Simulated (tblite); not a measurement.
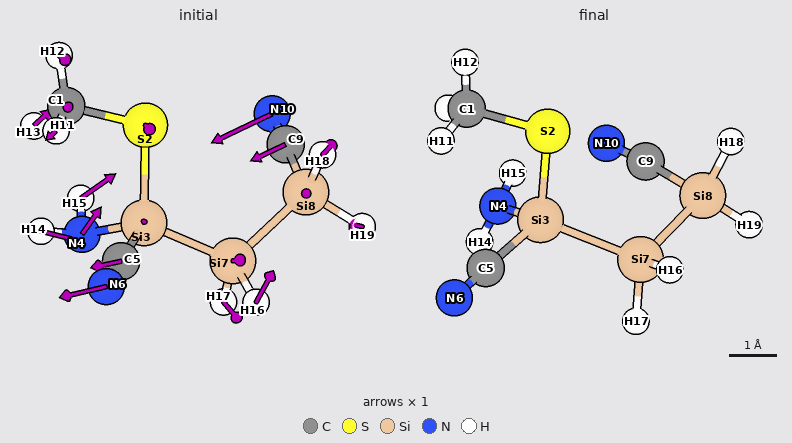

The structure of C3H9N3SSi3 before (left) and after (right) a relaxation, at one scale. The purple arrows give the displacements, at their true length.

The picture is a ball-and-stick view, seen at a tilt.

Computed with GFN2-xTB geometry optimisation, gas phase (tblite 0.8.0). 

### Summarise the run.

H14 moves most after the best rigid fit: 1.51 Å. By element the largest moves are H 1.51 Å, N 1.49 Å, C 0.86 Å, S 0.71 Å, Si 0.64 Å. Near-neighbour distances that change, for instance: Si3–Si7 2.184 → 2.326 Å, Si7–Si8 2.211 → 2.331 Å, Si3–N4 1.822 → 1.724 Å, Si8–C9 1.808 → 1.870 Å. Among the angles between lasting bonds that change: Si3–N4–H14 105.0° → 120.0°, Si7–Si8–H19 107.5° → 118.4°, Si7–Si8–C9 112.0° → 102.4°. Among other motions, groups turn about Si3–Si7 by about 50°, Si7–Si8 by about 25°. The energy falls by 0.897 eV in 291 geometry steps.

Cost: the GFN2-xTB geometry optimisation behind this (19 atoms in its input) took 4.1 s of wall time on one thread of Arm Neoverse V1, with a peak memory of 0.17 GiB. The host was shared, so the time is rough.
